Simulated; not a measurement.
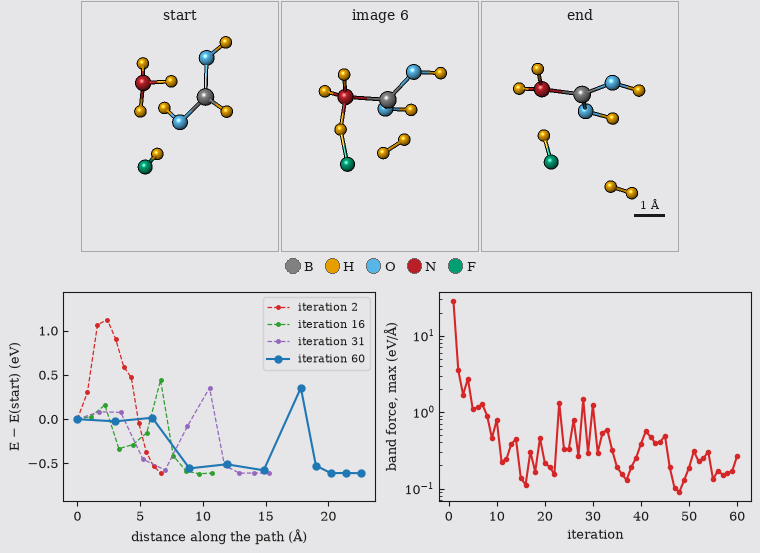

A nudged-elastic-band calculation for BNH7O2F. Images are numbered from 0 (start) to 10 (end). The plot follows the band through its iterations. Style: ball-and-stick. Shown from a free direction.

Level of theory: RKS PBE/def2-SVP. Run with 9 movable images; climbing image; force threshold 0.05 eV/Å; iteration limit 60; starting path through a guess of the saddle point.

**Did the band converge, and can the barrier be trusted?**

The result isn't final. The band hadn't converged when the run stopped after 60 iterations. The largest component of the band force went from 28 to 0.27 eV/Å. The barrier read from it is provisional, though the highest image hardly moved in the last two iterations. The first iteration put the highest image at 6.53 eV. Relative to the start the highest point is image 6 at +0.35 eV and the end lies at −0.61 eV, but the profile dips to −0.58 eV at image 5 on the way, so there may be more than one step; on an unconverged band the side maxima are provisional.

Cost: 15 min on 2 threads of Arm Neoverse V1, with other jobs on the host, peak memory 0.14 GiB.
